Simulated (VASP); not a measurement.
**NbRh: accuracy against cost in the precision settings and SCF solver**

How sensitive are energy, pressure and forces of NbRh to the precision settings and SCF solver? The atoms are off their equilibrium sites, so that forces can be compared too. The series runs use r2SCAN. The precision settings tried: PREC = Low; PREC = Medium; PREC = Normal; PREC = Single; PREC = Accurate; LREAL = Auto; ADDGRID = .TRUE.; LASPH = .FALSE.. The SCF solver tried: ALGO = Normal; ALGO = Fast; ALGO = VeryFast; ALGO = All; ALGO = Damped; AMIX = 0.1, BMIX = 0.01; AMIX = 0.8; IMIX = 1, AMIX = 0.2. Left out of this account: 1 further run (self-consistent run: it ended just at its time limit, and its output was not read). The atoms of the start are displaced at random from the sites of a P4/mmm cell.

Main program and level: VASP 6.6.1; r2SCAN; plane waves and PAW (Nb_sv, Rh_pv).

### Step 1. Set-up

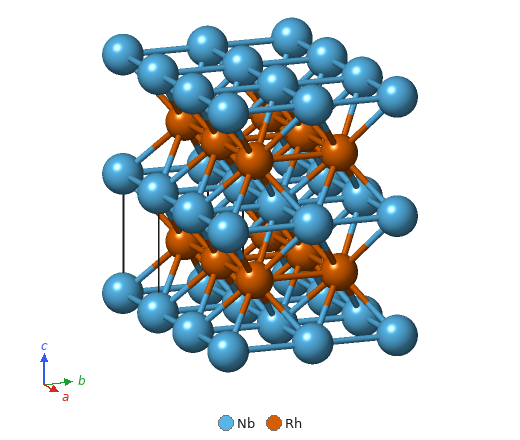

Start, viewed slightly off an axis; niobium blue, rhodium orange. 3×2×2 cells are drawn. Some periodic images of atoms are drawn too.

Structure file:

```xyz
2
Lattice="2.8420 0.0000 0.0000 0.0000 2.8420 0.0000 0.0000 0.0000 3.8090" Properties=species:S:1:pos:R:3 pbc="T T T"
Nb   -0.0058   -0.0171    0.0003
Rh    1.4178    1.4617    1.8387
```

### Step 2. Precision settings: PREC = Low

PREC sets the FFT grids, and LREAL, ADDGRID and LASPH trade speed for accuracy. r2SCAN adds the kinetic-energy density, costs more than a GGA and is run with LASPH.

INCAR reads:

```
SYSTEM = NbRh
PREC = Low
ENCUT = 400
EDIFF = 1E-06
NELM = 100
ISMEAR = -1
SIGMA = 0.05
LREAL = .FALSE.
ALGO = Normal
METAGGA = R2SCAN
LASPH = .TRUE.
NBANDS = 20
LORBIT = 11
LWAVE = .FALSE.
LCHARG = .FALSE.
KPAR = 2
ISIF = 2
```

POSCAR reads:

```
NbRh
1.0
    2.8420000000      0.0000000000      0.0000000000
    0.0000000000      2.8420000000      0.0000000000
    0.0000000000      0.0000000000      3.8090000000
Nb Rh
1 1
Direct
   -0.0020350000     -0.0060010000      0.0000780000
    0.4988610000      0.5143270000      0.4827320000
```

KPOINTS reads:

```
Automatic mesh
0
Gamma
8 8 6
0 0 0
```

PAW data sets: Nb_sv and Rh_pv (PBE family, release 64).

Started as:

```console
$ mpirun -np 2 vasp_std
```

What it wrote:

```text
[banner, memory and clock lines left out]
running    2 mpi-ranks, on    1 nodes
 distrk:  each k-point on    1 cores,    2 groups
 distr:  one band on    1 cores,    1 groups

 POSCAR found type information on POSCAR NbRh
 POSCAR found :  2 types and       2 ions
|                                                                             |
|               ----> ADVICE to this user running VASP <----                  |
|                                                                             |
|     You enforced a specific xc type in the INCAR file but a different       |
|     [... a line on the potential file left out ...]
|     I HOPE YOU KNOW WHAT YOU ARE DOING!                                     |
|                                                                             |

 LDA part: xc-table for (None), standard interpolation
 POSCAR, INCAR and KPOINTS ok, starting setup
 FFT: planning ... GRIDC
 FFT: planning ... GRID_SOFT
 FFT: planning ... GRID
 WAVECAR not read
 entering main loop
       N       E                     dE             d eps       ncg     rms          rms(c)
DAV:   1     0.238379700619E+03    0.23838E+03   -0.15104E+04  7856   0.131E+03
DAV:   2    -0.513199601941E+02   -0.28970E+03   -0.28307E+03  8804   0.477E+02
DAV:   3    -0.611847354769E+02   -0.98648E+01   -0.95406E+01 11608   0.833E+01
DAV:   4    -0.616435118459E+02   -0.45878E+00   -0.45562E+00 11152   0.146E+01
DAV:   5    -0.616570605972E+02   -0.13549E-01   -0.13541E-01 11384   0.219E+00    0.156E+01
DAV:   6    -0.500632290512E+02    0.11594E+02   -0.10543E+01  9564   0.325E+01    0.382E+00
DAV:   7    -0.499521502446E+02    0.11108E+00   -0.40701E+00 10656   0.135E+01    0.323E+00
DAV:   8    -0.498598483664E+02    0.92302E-01   -0.57103E-01  8832   0.539E+00    0.110E+00
DAV:   9    -0.498737092166E+02   -0.13861E-01   -0.65139E-02  9868   0.244E+00    0.441E-01
DAV:  10    -0.498736578035E+02    0.51413E-04   -0.45788E-03 10180   0.644E-01    0.191E-01
DAV:  11    -0.498737973688E+02   -0.13957E-03   -0.13578E-03  8952   0.345E-01    0.364E-02
DAV:  12    -0.498737692831E+02    0.28086E-04   -0.83236E-05  9672   0.882E-02    0.145E-02
DAV:  13    -0.498737689966E+02    0.28652E-06   -0.73808E-06  9800   0.259E-02
   1 F= -.49873769E+02 E0= -.49866259E+02  d E =-.150209E-01
```

Wall time 1.9 min (2 MPI ranks of AMD EPYC 7R43, shared host); peak memory 0.27 GiB; 3.7 min of CPU time.

Lines that name or quote the potential files are left out of all logs, and their timing lines are given in words.

From OUTCAR (step 2):

```text
ion  position               nearest neighbor table
   1  0.998  0.994  0.000-   2 2.69   2 2.70   2 2.75   2 2.76   2 2.78   2 2.79   2 2.84   2 2.85

  LATTYP: Found a simple tetragonal cell.
 ALAT       =     2.8420000000
 C/A-ratio  =     1.3402533427

 Subroutine GETGRP returns: Found  1 space group operations
 (whereof  1 operations were pure point group operations)

The static configuration has the point symmetry C_1 .

 Found    196 irreducible k-points:

   k-points           NKPTS =    196   k-points in BZ     NKDIM =    196   number of bands    NBANDS=     20

   dimension x,y,z NGX =    14 NGY =   14 NGZ =   20
   dimension x,y,z NGXF=    14 NGYF=   14 NGZF=   20

   ENCUT  =  400.0 eV  29.40 Ry    5.42 a.u.   4.63  4.63  6.21*2*pi/ulx,y,z

   NELECT =      28.0000    total number of electrons

 k-points in reciprocal lattice and weights: Automatic mesh
   0.00000000  0.00000000  0.00000000       0.003
   0.12500000  0.00000000  0.00000000       0.005
   0.00000000  0.12500000  0.00000000       0.005
   0.25000000  0.00000000  0.00000000       0.005
   0.00000000  0.25000000  0.00000000       0.005
   0.37500000  0.00000000  0.00000000       0.005
   0.00000000  0.37500000  0.00000000       0.005
   0.50000000  0.00000000  0.00000000       0.003
   0.00000000  0.50000000  0.00000000       0.003
[...]
-0.37500000  0.50000000  0.50000000       0.005
   0.50000000  0.50000000  0.50000000       0.003

 average (electrostatic) potential at core
       1 -81.7750       2 -75.2883

 E-fermi :  12.0780

 k-point     1 :       0.0000    0.0000    0.0000
  band No.  band energies     occupation
    ...
     10       6.7958      2.00000
     11       9.6588      2.00000
     12       9.6791      2.00000
     13      11.0782      2.00000
     14      11.2738      2.00000
     15      13.3301      0.00000
     16      16.3664      0.00000
     17      16.4009      0.00000
     18      16.7506      0.00000
     19      16.7860      0.00000
    ...

 k-point     2 :       0.1250    0.0000    0.0000
  band No.  band energies     occupation
    ...
     10       7.0965      2.00000
     11       9.4676      2.00000
     12       9.7927      2.00000
     13      11.0632      2.00000
     14      11.2989      2.00000
     15      13.3001      0.00000
     16      14.2279      0.00000
     17      16.0748      0.00000
     18      16.2198      0.00000
     19      19.2933      0.00000
    ...

 k-point     3 :       0.0000    0.1250    0.0000
  band No.  band energies     occupation
    ...
     10       7.1019      2.00000
     11       9.4869      2.00000
     12       9.7731      2.00000
     13      11.0761      2.00000
     14      11.2928      2.00000
     15      13.2929      0.00000
     16      14.2139      0.00000
     17      16.0675      0.00000
     18      16.2460      0.00000
     19      19.2753      0.00000
    ...

  Total        0.8663325      0.8509972      0.8071776      0.0018707     -0.0740706     -0.0040063
  in kB       45.1165698     44.3179411     42.0359210      0.0974191     -3.8574213     -0.2086364
  external PRESSURE =      43.8234773 kB  Pullay stress =       0.0000000 kB

  energy-cutoff  :      400.00
  volume of cell :       30.77
      direct lattice vectors                 reciprocal lattice vectors
     2.842000000  0.000000000  0.000000000     0.351864884  0.000000000  0.000000000
     0.000000000  2.842000000  0.000000000     0.000000000  0.351864884  0.000000000
     0.000000000  0.000000000  3.809000000     0.000000000  0.000000000  0.262536099

 POSITION                                       TOTAL-FORCE (eV/Angst)
 -----------------------------------------------------------------------------------
      2.83622      2.82495      0.00030         0.006049      0.326631     -0.581960
      1.41776      1.46172      1.83873        -0.006049     -0.326631      0.581960
 -----------------------------------------------------------------------------------
    total drift:                                0.009848     -0.113051     -0.025793

  FREE ENERGIE OF THE ION-ELECTRON SYSTEM (eV)
  ---------------------------------------------------
  free  energy   TOTEN  =       -49.8737689966 eV

  energy  without entropy=      -49.8587480742  energy(sigma->0) =      -49.86625854

 total charge
# of ion       s       p       d       tot
------------------------------------------
    1        2.221   6.022   2.414  10.657
    2        0.473   6.316   7.177  13.966
--------------------------------------------------
tot          2.694  12.338   9.591  24.623

[... 3 further parts left out ...]
```

The k-mesh is coarse for a metal. The PAW data sets were made with PBE, which is usual practice but a small mismatch for other functionals.

Numbers from this step:

```
SCF cycles              : 13
electrons               : 28
bands                   : 20
irreducible k-points    : 196
symmetry operations     : 1
free energy (TOTEN)     : -49.87 eV
energy at zero smearing : -49.87 eV
Fermi energy            : 12.08 eV
pressure                : 4.382 GPa
metallic                : yes
```

The series starts at -24.9331 eV an atom and 4.38 GPa, after 13 cycles in 1.9 min.

### Step 3. Precision settings: PREC = Medium

INCAR: that of step 2 with these lines changed.

```diff
@@ -1,3 +1,3 @@
 SYSTEM = NbRh
-PREC = Low
+PREC = Medium
 ENCUT = 400
```

POSCAR is that of step 2.

KPOINTS is that of step 2.

Started as:

```console
$ mpirun -np 2 vasp_std
```

What it wrote:

```text
[banner, memory and clock lines left out]
running    2 mpi-ranks, on    1 nodes
[...]
[... a notice as in an earlier step ...]

 LDA part: xc-table for (None), standard interpolation
 POSCAR, INCAR and KPOINTS ok, starting setup
[...]
entering main loop
       N       E                     dE             d eps       ncg     rms          rms(c)
DAV:   1     0.238396982707E+03    0.23840E+03   -0.15104E+04  7856   0.131E+03
DAV:   2    -0.513088393222E+02   -0.28971E+03   -0.28308E+03  8804   0.477E+02
DAV:   3    -0.611744938611E+02   -0.98657E+01   -0.95414E+01 11608   0.833E+01
DAV:   4    -0.616333342379E+02   -0.45884E+00   -0.45569E+00 11152   0.146E+01
[...]
DAV:  11    -0.498667462588E+02   -0.11903E-03   -0.13169E-03  9012   0.343E-01    0.360E-02
DAV:  12    -0.498667192236E+02    0.27035E-04   -0.77292E-05  9676   0.855E-02    0.139E-02
DAV:  13    -0.498667188271E+02    0.39653E-06   -0.63194E-06  9732   0.239E-02
   1 F= -.49866719E+02 E0= -.49859215E+02  d E =-.150080E-01
```

It took 1.8 min on 2 MPI ranks; peak memory 0.28 GiB; 3.6 min of CPU time.

From OUTCAR (step 3):

```text
  Total        0.8020304      0.7859425      0.7533074     -0.0000780     -0.0781585     -0.0037129
  in kB       41.7678686     40.9300446     39.2304864     -0.0040603     -4.0703094     -0.1933571
  external PRESSURE =      40.6427999 kB  Pullay stress =       0.0000000 kB

 POSITION                                       TOTAL-FORCE (eV/Angst)
 -----------------------------------------------------------------------------------
      2.83622      2.82495      0.00030         0.011835      0.286159     -0.600166
      1.41776      1.46172      1.83873        -0.011835     -0.286159      0.600166
 -----------------------------------------------------------------------------------
    total drift:                                0.003743     -0.014167      0.002663

  FREE ENERGIE OF THE ION-ELECTRON SYSTEM (eV)
  ---------------------------------------------------
  free  energy   TOTEN  =       -49.8667188271 eV

  energy  without entropy=      -49.8517108755  energy(sigma->0) =      -49.85921485

[... 2 parts as in an earlier step ...]

[... 1 further part left out ...]
[key lines of the parts left out:]
E-fermi :  12.0756
```

Against the first of the series the energy moves by +3.52 meV an atom and the pressure by -0.32 GPa, after 13 cycles in 1.8 min.

### Step 4. Precision settings: PREC = Normal

INCAR: that of step 3 with these lines changed.

```diff
@@ -1,3 +1,3 @@
 SYSTEM = NbRh
-PREC = Medium
+PREC = Normal
 ENCUT = 400
```

POSCAR is that of step 3.

KPOINTS is that of step 3.

Started as:

```console
$ mpirun -np 2 vasp_std
```

What it wrote:

```text
[... set-up lines as in an earlier step ...]
 entering main loop
       N       E                     dE             d eps       ncg     rms          rms(c)
DAV:   1     0.238397084569E+03    0.23840E+03   -0.15104E+04  7856   0.131E+03
DAV:   2    -0.513087295668E+02   -0.28971E+03   -0.28308E+03  8804   0.477E+02
DAV:   3    -0.611743716733E+02   -0.98656E+01   -0.95414E+01 11608   0.833E+01
DAV:   4    -0.616332106648E+02   -0.45884E+00   -0.45569E+00 11152   0.146E+01
[...]
DAV:  11    -0.498666529145E+02   -0.11817E-03   -0.13024E-03  9052   0.340E-01    0.355E-02
DAV:  12    -0.498666263109E+02    0.26604E-04   -0.76240E-05  9684   0.842E-02    0.139E-02
DAV:  13    -0.498666258611E+02    0.44982E-06   -0.63223E-06  9792   0.239E-02
   1 F= -.49866626E+02 E0= -.49859124E+02  d E =-.150047E-01
```

It took 2.4 min on 2 MPI ranks; peak memory 0.31 GiB.

From OUTCAR (step 4):

```text
  Total        0.7787665      0.7866036      0.7574804     -0.0000131     -0.0789335     -0.0033997
  in kB       40.5563359     40.9644770     39.4478046     -0.0006797     -4.1106718     -0.1770494
  external PRESSURE =      40.3228725 kB  Pullay stress =       0.0000000 kB

 POSITION                                       TOTAL-FORCE (eV/Angst)
 -----------------------------------------------------------------------------------
      2.83622      2.82495      0.00030         0.012129      0.274008     -0.601283
      1.41776      1.46172      1.83873        -0.012129     -0.274008      0.601283
 -----------------------------------------------------------------------------------
    total drift:                               -0.001076     -0.000991      0.002754

  FREE ENERGIE OF THE ION-ELECTRON SYSTEM (eV)
  ---------------------------------------------------
  free  energy   TOTEN  =       -49.8666258611 eV

  energy  without entropy=      -49.8516211927  energy(sigma->0) =      -49.85912353

[... 2 parts as in an earlier step ...]

[... 1 further part left out ...]
[key lines of the parts left out:]
E-fermi :  12.0759
```

Against the first of the series the energy moves by +3.57 meV an atom and the pressure by -0.35 GPa, after 13 cycles in 2.4 min.

### Step 5. Precision settings: PREC = Single

INCAR: that of step 4 with these lines changed.

```diff
@@ -1,3 +1,3 @@
 SYSTEM = NbRh
-PREC = Normal
+PREC = Single
 ENCUT = 400
```

POSCAR is that of step 4.

KPOINTS is that of step 4.

Started as:

```console
$ mpirun -np 2 vasp_std
```

What it wrote:

```text
[... set-up lines as in an earlier step ...]
 entering main loop
       N       E                     dE             d eps       ncg     rms          rms(c)
DAV:   1     0.238397097479E+03    0.23840E+03   -0.15104E+04  7856   0.131E+03
DAV:   2    -0.513090239673E+02   -0.28971E+03   -0.28308E+03  8804   0.477E+02
DAV:   3    -0.611745784510E+02   -0.98656E+01   -0.95413E+01 11608   0.833E+01
DAV:   4    -0.616334040237E+02   -0.45883E+00   -0.45567E+00 11152   0.146E+01
[...]
DAV:  11    -0.498668723125E+02   -0.12056E-03   -0.13088E-03  9012   0.342E-01    0.355E-02
DAV:  12    -0.498668451441E+02    0.27168E-04   -0.75645E-05  9676   0.847E-02    0.138E-02
DAV:  13    -0.498668449065E+02    0.23756E-06   -0.63241E-06  9704   0.239E-02
   1 F= -.49866845E+02 E0= -.49859341E+02  d E =-.150077E-01
```

The job ended after 4.4 min (2 MPI ranks; peak memory 0.29 GiB; 8.6 min of CPU time).

From OUTCAR (step 5):

```text
  Total        0.8031195      0.7871629      0.7539521     -0.0000819     -0.0782925     -0.0038734
  in kB       41.8245857     40.9936038     39.2640621     -0.0042642     -4.0772895     -0.2017202
  external PRESSURE =      40.6940839 kB  Pullay stress =       0.0000000 kB

 POSITION                                       TOTAL-FORCE (eV/Angst)
 -----------------------------------------------------------------------------------
      2.83622      2.82495      0.00030         0.011803      0.285975     -0.600183
      1.41776      1.46172      1.83873        -0.011803     -0.285975      0.600183
 -----------------------------------------------------------------------------------
    total drift:                                0.003633     -0.014257      0.002676

  FREE ENERGIE OF THE ION-ELECTRON SYSTEM (eV)
  ---------------------------------------------------
  free  energy   TOTEN  =       -49.8668449065 eV

  energy  without entropy=      -49.8518372237  energy(sigma->0) =      -49.85934107

[... 2 parts as in an earlier step ...]

[... 1 further part left out ...]
[key lines of the parts left out:]
E-fermi :  12.0756
```

Against the first of the series the energy moves by +3.46 meV an atom and the pressure by -0.31 GPa, after 13 cycles in 4.4 min.

### Step 6. Precision settings: PREC = Accurate

INCAR: that of step 5 with these lines changed.

```diff
@@ -1,3 +1,3 @@
 SYSTEM = NbRh
-PREC = Single
+PREC = Accurate
 ENCUT = 400
```

POSCAR is that of step 5.

KPOINTS is that of step 5.

Started as:

```console
$ mpirun -np 2 vasp_std
```

What it wrote:

```text
[... set-up lines as in an earlier step ...]
 entering main loop
       N       E                     dE             d eps       ncg     rms          rms(c)
DAV:   1     0.238396984629E+03    0.23840E+03   -0.15104E+04  7856   0.131E+03
DAV:   2    -0.513090167982E+02   -0.28971E+03   -0.28308E+03  8804   0.477E+02
DAV:   3    -0.611745577282E+02   -0.98655E+01   -0.95413E+01 11608   0.833E+01
DAV:   4    -0.616333814010E+02   -0.45882E+00   -0.45567E+00 11152   0.146E+01
[...]
DAV:  11    -0.498668415470E+02   -0.11893E-03   -0.12885E-03  9044   0.339E-01    0.349E-02
DAV:  12    -0.498668149846E+02    0.26562E-04   -0.74577E-05  9704   0.833E-02    0.138E-02
DAV:  13    -0.498668147161E+02    0.26848E-06   -0.62361E-06  9772   0.238E-02
   1 F= -.49866815E+02 E0= -.49859312E+02  d E =-.150046E-01
```

Wall time 4.9 min (2 MPI ranks); peak memory 0.33 GiB; 9.7 min of CPU time.

Parts of OUTCAR (step 6):

```text
  Total        0.7862206      0.7857674      0.7589886     -0.0000764     -0.0789842     -0.0034867
  in kB       40.9445303     40.9209293     39.5263515     -0.0039764     -4.1133133     -0.1815807
  external PRESSURE =      40.4639370 kB  Pullay stress =       0.0000000 kB

 POSITION                                       TOTAL-FORCE (eV/Angst)
 -----------------------------------------------------------------------------------
      2.83622      2.82495      0.00030         0.012088      0.275151     -0.600696
      1.41776      1.46172      1.83873        -0.012088     -0.275151      0.600696
 -----------------------------------------------------------------------------------
    total drift:                               -0.000028     -0.000324      0.000937

  FREE ENERGIE OF THE ION-ELECTRON SYSTEM (eV)
  ---------------------------------------------------
  free  energy   TOTEN  =       -49.8668147161 eV

  energy  without entropy=      -49.8518101525  energy(sigma->0) =      -49.85931243

[... 2 parts as in an earlier step ...]

[... 1 further part left out ...]
[key lines of the parts left out:]
E-fermi :  12.0759
```

Against the first of the series the energy moves by +3.47 meV an atom and the pressure by -0.34 GPa, after 13 cycles in 4.9 min.

(Continued in part 2 of 3.)

[Lines on the potential files, build, host, timing and source positions are cut from VASP's logs without a mark.]

[Logs are printed without paths, hosts, clocks, repeated set-up lines and the standing remarks that a program may print on its own settings, such as how far it seeks lower states.]

[Hosts, paths, dates, database ids (printed as entryN), source tags and the programs' standing remarks are cut or masked in the printed files.]

[A measured line is paired with the nearest computed mode of its activity, which favours agreement.]

[In band tables of VASP the shares of atoms and orbitals are scaled to a sum of 1 inside the atoms' spheres.]
